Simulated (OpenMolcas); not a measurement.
# A workflow on GeSiH3ClO (SMILES [SiH3][O][Ge][Cl]), part 2 of 3

OpenMolcas 26.06. The steps go on from the part before.

**5. The energy along one coordinate at SC-NEVPT2(2,2)/ANO-R1 (sfX2C, RICD fitting, pt2 variant SC-NEVPT2) (run 4)**

step4.input

```
>>> COPY $CurrDir/step2.RasOrb $Project.RasOrb
>>> ForEach K in (1, 2, 3, 4, 5, 6, 7, 8, 9)

&GATEWAY
  COORD=$CurrDir/point$K.xyz
  BASIS=ANO-R1
  GROUP=NoSym
  RICD

&SEWARD

&RASSCF
  FILEORB=$Project.RasOrb
  SPIN=1
  NACTEL=2 0 0
  INACTIVE=36
  RAS2=2
  ORBLISTING=Nothing
  ORBAPPEAR=Compact

&CASPT2
  SC-NEVPT2
  FROZEN=20
>>> EndDo
```

The run is started by

```bash
export MOLCAS_MEM=1860
pymolcas step4.input > step4.log
```

Standard output:

```text
--- Start Module: gateway ---

                                              &GATEWAY

                       available to each process: 1.9 GB of memory, 1 thread

++    Symmetry information:
      ---------------------

                    Character Table for C1

                             E
                    a        1  x, y, xy, Rz, z, xz, Ry, yz, Rx, I
--

++    Basis set information:
      ----------------------

      Basis set label: SI.ANO-R...4S3P1D.

      Electronic valence basis set:
      ------------------
      Associated Effective Charge  14.000000 au
      Associated Actual Charge     14.000000 au
      Nuclear Model: Finite nucleus - Gaussian distribution
        Gaussian exponent, Xi/bohr**(-2):  4.34677E+08

      Shell  nPrim  nBasis  Cartesian Spherical Contaminant
         s      16       4        X
         p      11       3        X
         d       7       1                 X

      Basis set label: O.ANO-R...3S2P1D.

      Electronic valence basis set:
      ------------------
      Associated Effective Charge   8.000000 au
      Associated Actual Charge      8.000000 au
      Nuclear Model: Finite nucleus - Gaussian distribution
        Gaussian exponent, Xi/bohr**(-2):  5.86314E+08

      Shell  nPrim  nBasis  Cartesian Spherical Contaminant
         s      13       3        X
         p       8       2        X
         d       4       1                 X

      Basis set label: GE.ANO-R...5S4P3D1F.

      Electronic valence basis set:
      ------------------
      Associated Effective Charge  32.000000 au
      Associated Actual Charge     32.000000 au
      Nuclear Model: Finite nucleus - Gaussian distribution
        Gaussian exponent, Xi/bohr**(-2):  2.52356E+08

      Shell  nPrim  nBasis  Cartesian Spherical Contaminant
         s      20       5        X
         p      15       4        X
         d       9       3                 X
         f       6       1                 X

      Basis set label: CL.ANO-R...4S3P1D.

      Electronic valence basis set:
      ------------------
      Associated Effective Charge  17.000000 au
      Associated Actual Charge     17.000000 au
      Nuclear Model: Finite nucleus - Gaussian distribution
        Gaussian exponent, Xi/bohr**(-2):  3.84638E+08

      Shell  nPrim  nBasis  Cartesian Spherical Contaminant
         s      17       4        X
         p      11       3        X
         d       7       1                 X

      Basis set label: H.ANO-R...2S1P.

      Electronic valence basis set:
      ------------------
      Associated Effective Charge   1.000000 au
      Associated Actual Charge      1.000000 au
      Nuclear Model: Finite nucleus - Gaussian distribution
        Gaussian exponent, Xi/bohr**(-2):  2.12482E+09

      Shell  nPrim  nBasis  Cartesian Spherical Contaminant
         s       7       2        X
         p       4       1        X
--

++    Molecular structure info:
      -------------------------

                    ************************************************
                    **** Cartesian Coordinates / bohr, angstrom ****
                    ************************************************

     Center  Label                x              y              z                     x              y              z
        1      SI1              0.464362       1.327404      -1.406506              0.245730       0.702432      -0.744291
        2      O2               0.936983      -1.740944      -1.027805              0.495830      -0.921268      -0.543891
        3      GE3              0.260650      -4.115196       1.222292              0.137930      -2.177668       0.646809
        4      CL4             -1.758333      -1.808218       4.058204             -0.930470      -0.956868       2.147509
        5      H5               1.504033       1.975520      -3.611834              0.795900       1.045400      -1.911300
        6      H6              -2.281977       1.896023      -1.461497             -1.207570       1.003332      -0.773391
        7      H7               1.685692       2.770399       0.665768              0.892030       1.466032       0.352309

                    ***************************************
                    *    InterNuclear Distances / bohr    *
                    ***************************************

               1 SI1           2 O2            3 GE3           4 CL4           5 H5            6 H6
    1 SI1      0.000000
    2 O2       3.127546        0.000000
    3 GE3      6.047642        3.340275        0.000000
    4 CL4      6.680985        5.756452        4.176223        0.000000
    5 H5       2.522784        4.561891        7.874744        9.153643        0.000000
    6 H6       2.805125        4.876199        7.057083        6.668036        4.354783        0.000000
    7 H7       2.805031        4.876574        7.053502        6.658354        4.354619        4.586086

               7 H7
    7 H7       0.000000

                    *******************************************
                    *    InterNuclear Distances / angstrom    *
                    *******************************************

[... 150 lines left out ...]
                                         RASSCF iterations: Energy and convergence statistics
[... 23 lines left out ...]
      conf/sym  11     Coeff  Weight
[... 24 lines left out ...]
      Final state energy(ies):
[... 106 lines left out ...]
      Spin density orbitals for root   1 are written to the SPDORB.1 file
[... 93 lines left out ...]
      Reference energy:       -2924.4285705998
[... 16 lines left out ...]
      Total energy:           -2925.2977611874
[... 311 lines left out ...]
      Convergence after 11 iterations
[... 16 lines left out ...]
      Natural orbitals and occupation numbers for root  1
[... 23 lines left out ...]
::    RASSCF root number  1 Total energy:  -2924.43893515
[... 115 lines left out ...]
 ###    WARNING: User changed nr of frozen orbitals.                         ###
[... 84 lines left out ...]
      Total energy:           -2925.3075734830
[... 15 lines left out ...]
      Reference weight:           0.81970
[... 315 lines left out ...]
      Note: transformation to natural orbitals
[... 12 lines left out ...]
      *                                                    Final results                                                     *
[... 20 lines left out ...]
      Von Neumann Entropy (Root   1) =  0.09953
[... 160 lines left out ...]
      Imaginary shift                            0.00
[... 40 lines left out ...]
      Reference weight:           0.81944
[... 27 lines left out ...]
::    SC-NEVPT2 Root  1     Total energy:  -2925.30206221
[... 305 lines left out ...]
      printout of CI-coefficients larger than  0.05 for root  1
[... 12 lines left out ...]
++    Final optimization conditions:
[... 46 lines left out ...]
      Dipole Moment (debye):
[... 148 lines left out ...]
 Compute H0 matrices for state    1
[... 29 lines left out ...]
  FINAL SC-NEVPT2 RESULT:
[... 234 lines left out ...]
      Nuclear repulsion energy =  413.95268144
[... 91 lines left out ...]
      energy=   -2924.380433
[... 15 lines left out ...]
      RASSCF energy for state  1                  -2924.38043326
[... 114 lines left out ...]
      Natural orbitals for root   1 are written to the RASORB.1 file
[... 92 lines left out ...]
  FINAL PC-NEVPT2 RESULT:
[... 15 lines left out ...]
      Reference energy:       -2924.3804332593
[... 301 lines left out ...]
                                         RASSCF iterations: Energy and convergence statistics
[... 23 lines left out ...]
      conf/sym  11     Coeff  Weight
[... 24 lines left out ...]
      Final state energy(ies):
[... 105 lines left out ...]
      Spin density orbitals for root   1 are written to the SPDORB.1 file
[... 93 lines left out ...]
      Reference energy:       -2924.3448200268
[... 16 lines left out ...]
      Total energy:           -2925.2098359859
[... 309 lines left out ...]
      Convergence after  9 iterations
[... 16 lines left out ...]
      Natural orbitals and occupation numbers for root  1
[... 23 lines left out ...]
::    RASSCF root number  1 Total energy:  -2924.31713508
[... 114 lines left out ...]
 ###    WARNING: User changed nr of frozen orbitals.                         ###
[... 84 lines left out ...]
      Total energy:           -2925.1810277385
[... 15 lines left out ...]
      Reference weight:           0.81871
[... 315 lines left out ...]
      Note: transformation to natural orbitals
[... 12 lines left out ...]
      *                                                    Final results                                                     *
[... 20 lines left out ...]
      Von Neumann Entropy (Root   1) =  0.90369
[... 159 lines left out ...]
      Imaginary shift                            0.00
[... 40 lines left out ...]
      Reference weight:           0.81889
[... 27 lines left out ...]
::    SC-NEVPT2 Root  1     Total energy:  -2925.16447635
[... 304 lines left out ...]
      printout of CI-coefficients larger than  0.05 for root  1
[... 12 lines left out ...]
++    Final optimization conditions:
[... 46 lines left out ...]
      Dipole Moment (debye):
[... 52 lines left out ...]
      NBO located      0.999 non-bonded electrons on atom GE3
      NBO located      1.000 non-bonded electrons on atom GE3
      NBO located      1.000 non-bonded electrons on atom GE3
      NBO located      1.000 non-bonded electrons on atom GE3
      NBO located      1.000 non-bonded electrons on atom GE3
      NBO located      1.000 non-bonded electrons on atom GE3
      NBO located      1.000 non-bonded electrons on atom GE3
      NBO located      1.000 non-bonded electrons on atom GE3
      NBO located      0.999 non-bonded electrons on atom CL4
      NBO located      1.000 non-bonded electrons on atom CL4
      NBO located      1.000 non-bonded electrons on atom CL4
      NBO located      1.000 non-bonded electrons on atom CL4
      NBO located      1.000 non-bonded electrons on atom CL4
      The remaining    9.663 electrons are to be considered as diffuse
--

--

      Average orbitals are written to the RASORB file
      Natural orbitals for root   1 are written to the RASORB.1 file
      Spin density orbitals for root   1 are written to the SPDORB.1 file

--- Stop Module: rasscf /rc=_RC_ALL_IS_WELL_ ---
--- Module rasscf spent 3 seconds ---

--- Start Module: caspt2 ---

                                              &CASPT2

                       available to each process: 1.9 GB of memory, 1 thread

 ###############################################################################
 ###    WARNING: User changed nr of frozen orbitals.                         ###
 ###############################################################################

++    Wave function specifications:
      -----------------------------

      Number of closed shell electrons          32
      Number of electrons in active shells       2
      Max number of holes in RAS1 space          0
      Max number of electrons in RAS3 space      0
      Number of inactive orbitals               16
      Number of active orbitals                  2
      Number of secondary orbitals              66
      Spin quantum number                      0.0
      State symmetry                             1
      Number of CSFs                             3
      Number of CASSCF root(s) available         1
      NEVPT2 state passed to geometry opt.       1
      A file JOBMIX will be created
      This is a CASSCF or RASSCF reference function
--

++    Orbital specifications:
      -----------------------

      Symmetry species                           1
                                                 a
      Frozen orbitals                           20
      Inactive orbitals                         16
      Active orbitals                            2
      Secondary orbitals                        66
      Deleted orbitals                           0
      Number of basis functions                104
--

++    NEVPT2 specifications:
      ----------------------

      Type of calculation                        SS-NEVPT2
      Internal contraction for energies          partially and strongly contracted
                                                 (PC-NEVPT2 and SC-NEVPT2)
      Denominator threshold for SC-NEVPT2        1.00E-09
      Fock operator                              state-specific
      0th-order Hamiltonian                      DYALL
      IPEA shift                                 0.00
      Real shift                                 0.00
      Imaginary shift                            0.00
      The input orbitals will be transformed to quasi-canonical
--

--------------------------------------------------------------------------------
 Estimated memory requirements:
  POLY3 :                   250070
  RHS:                      879616
  SIGMA :                   851392
  PRPCTL:                        0
 Available workspace:    232484478

++ NEVPT2 computation for group   1

********************************************************************************
 Multi-State initialization phase begins for group   1
--------------------------------------------------------------------------------
********************************************************************************
 Compute H0 matrices for state    1
--------------------------------------------------------------------------------
--------------------------------------------------------------------------------
 H0 matrices have been computed.

********************************************************************************
  NEVPT2 EQUATION SOLUTION
--------------------------------------------------------------------------------

  Total nr of NEVPT2 parameters:
   Before reduction:      749690
   After  reduction:      738015

 Variance of |WF0>:       6.3865467764
-----------------------------------------------------------------------------------------------------------------------------

  FINAL PC-NEVPT2 RESULT:

      Reference energy:       -2924.2966272755
      E2 (Non-variational):      -0.8623979640
      E2 (Variational):          -0.8623979640
      Total energy:           -2925.1590252395
      Residual norm:              0.0000000000
      Reference weight:           0.81910

      Contributions to the PC-NEVPT2 correlation energy
      Active & Virtual Only:         -0.0000495760
      One Inactive Excited:          -0.0184386148
      Two Inactive Excited:          -0.8439097732

  FINAL SC-NEVPT2 RESULT:

      Reference energy:       -2924.2966272755
      E2 (Non-variational):      -0.8623913458
      E2 (Variational):          -0.8623913458
      Total energy:           -2925.1590186213
      Residual norm:              0.0000000000
      Reference weight:           0.81911

      Contributions to the SC-NEVPT2 correlation energy
      Active & Virtual only:         -0.0000495981
      One Inactive Excited:          -0.0184322911
      Two Inactive Excited:          -0.8439094566

   (Skip denominator check etc. with SC-NEVPT2 wavefunction)

   (Skipping property calculation,
    use PROP keyword to activate)
--

  Total SC-NEVPT2 energies:
::    SC-NEVPT2 Root  1     Total energy:  -2925.15901862

  A NEW JOBIPH FILE NAMED 'JOBMIX' IS PREPARED.
********************************************************************************
--- Stop Module: caspt2 /rc=_RC_ALL_IS_WELL_ ---

>>> END FOREACH

.##################.
.# Happy landing! #.
.##################.

    Timing: Wall=95.44 User=88.45 System=6.86
```

It took 96 s on 1 thread of Intel Xeon 6975P-C (Granite Rapids), shared host; peak memory 0.16 GiB.

The scan, from its lowest point:

```csv
H5–Si1 (Å),energy (kJ/mol)
1.335,25.7
1.484,0.0
1.632,14.4
1.855,70.1
2.152,159.9
2.522,256.6
2.968,332.3
3.561,375.7
4.451,390.0
```

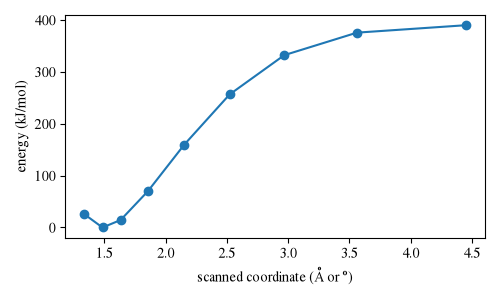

Energy along the scan.

[end of part 2 of 3]
